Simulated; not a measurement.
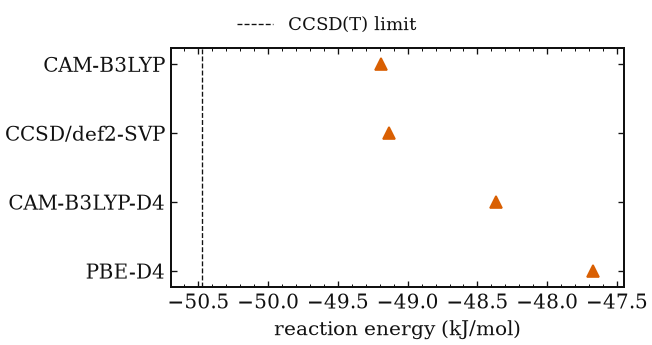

Electronic reaction energy of CH₆BClGe (B[CH2][GeH2][Cl]) + BH₃S (BS) → B₂H₄S (BSB) + CH₅ClGe ([CH3][GeH2][Cl]) (SMILES in brackets) at several levels (functionals in def2-TZVPP unless a basis is named), isolated molecules at PBE0-D4 triple-zeta geometries, minima by their frequencies, no zero-point or thermal terms. The line is frozen-core CCSD(T) at the basis limit (MP2 extrapolated from triple and quadruple zeta, plus CCSD(T) less MP2 in a smaller set). No dispersion term is added to CAM-B3LYP. The distance of CCSD/def2-SVP to the limit includes basis error.

### Which level comes closest to the line (CCSD(T) limit), and which misses most?

Closest CAM-B3LYP (−49.2 kJ/mol), against −50.5 kJ/mol; farthest PBE-D4 (−47.7 kJ/mol).

### Give the values.

```tsv
level	kJ/mol	less CCSD(T) limit
CAM-B3LYP	−49.2	1.3
CCSD/def2-SVP	−49.1	1.3
CAM-B3LYP-D4	−48.4	2.1
PBE-D4	−47.7	2.8
CCSD(T) limit	−50.5	0.0
```

Known limits of this run: no scalar relativity up to krypton; outer-core shells are correlated without core-valence functions, which makes the correlated values less sure; one conformer of each flexible molecule.
